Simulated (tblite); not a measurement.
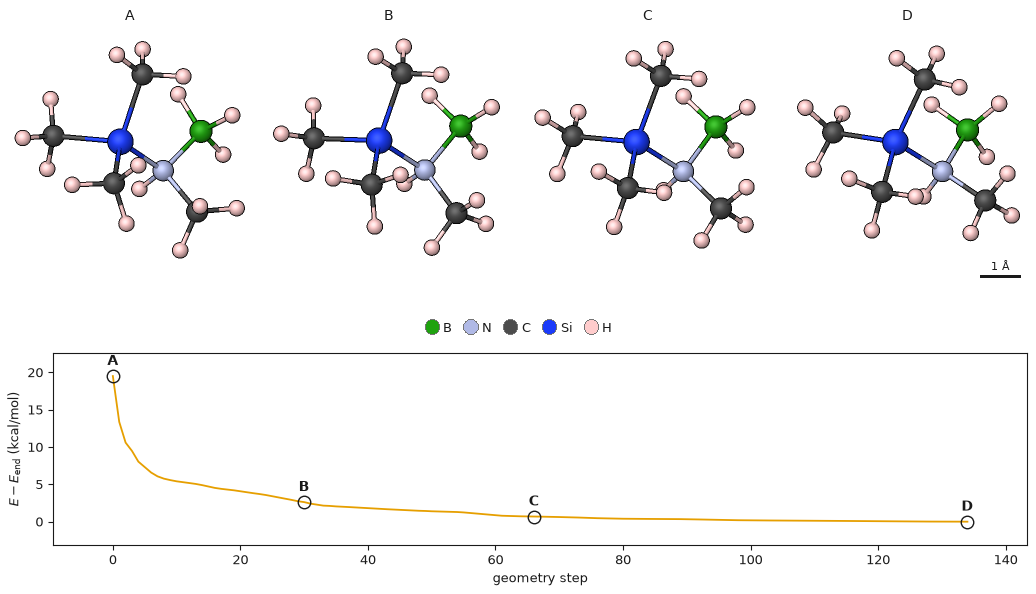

Frames of a relaxation of C$_{4}$H$_{16}$BNSi, marked on the history of the run. Style: ball-and-stick. Shown at a tilt.

These are results of GFN2-xTB geometry optimisation, gas phase in tblite, not measurements. 

Question: What happens along the run?

Answer: The largest moves after the best rigid fit, 1.17 Å, are those of H atoms. By element the largest moves are H 1.17 Å, C 0.45 Å, B 0.42 Å, N 0.16 Å, Si 0.10 Å. Some distances before and after: B–N 1.530 → 1.664 Å, C–Si 1.851 → 1.901 Å, C–H 1.134 → 1.086 Å, N–Si 1.776 → 1.810 Å. Bond angles that change, for instance: B–N–H 111.7° → 99.8°, C–Si–C 107.3° → 114.8°, N–B–H 112.0° → 106.7°. Among other motions, groups turn about C–Si by about 40°, C–N by about 40°, C–Si by about 35°. The energy falls by 19.5 kcal/mol in 134 geometry steps. Cost: 1.9 s on 1 thread of Arm Neoverse N1, on a shared host. From step 0 to 30: H atoms move most (0.53 Å), energy −16.9 kcal/mol. From step 30 to 66: H atoms move most (0.53 Å), energy −1.93 kcal/mol. From step 66 to 134: an H atom moves most (0.40 Å), energy −0.69 kcal/mol.
